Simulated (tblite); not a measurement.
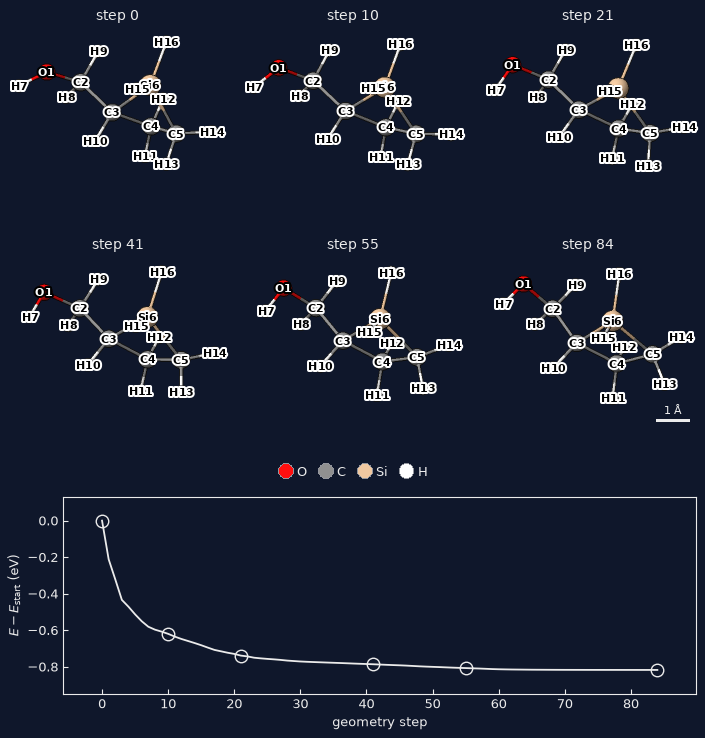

Frames of a relaxation of C₄H₁₀OSi, marked on the history of the run. A ball-and-stick model, seen from a free direction.

Level of theory: tblite 0.8.0, GFN2-xTB geometry optimisation, gas phase. 

Describe the path.

H13 moves most after the best rigid fit: 0.92 Å. Largest moves by element: H 0.92 Å, O 0.63 Å, Si 0.36 Å, C 0.33 Å. Near-neighbour distances that change, for instance: C5–Si6 1.860 → 1.915 Å, C2–C3 1.483 → 1.521 Å, C3–Si6 1.885 → 1.921 Å, C2–H9 1.127 → 1.093 Å. Among the angles between lasting bonds that change: C3–C4–C5 87.4° → 100.2°, C3–Si6–C5 68.3° → 76.3°, H15–Si6–H16 117.1° → 111.6°. Among other motions, torsion angles change about O1–C2 by about 50°, C4–C5 by about 35°, C3–C4 by about 30°. Over 84 geometry steps the energy falls by 0.817 eV. From step 0 to 10: H13 moves most (0.20 Å), energy −0.620 eV. From step 10 to 21: H7 moves most (0.26 Å), energy −0.119 eV. From step 21 to 41: H atoms move most (0.23 Å), energy −0.047 eV. From step 41 to 55: H14 moves most (0.24 Å), energy −0.021 eV. From step 55 to 84: H14 moves most (0.27 Å), energy −0.010 eV.

Run time: the GFN2-xTB geometry optimisation behind this (16 atoms in its input) took 0.82 s (wall time) on one thread of Arm Neoverse N1, with a peak memory of 0.18 GiB. The host was shared with other jobs, which can slow a run.
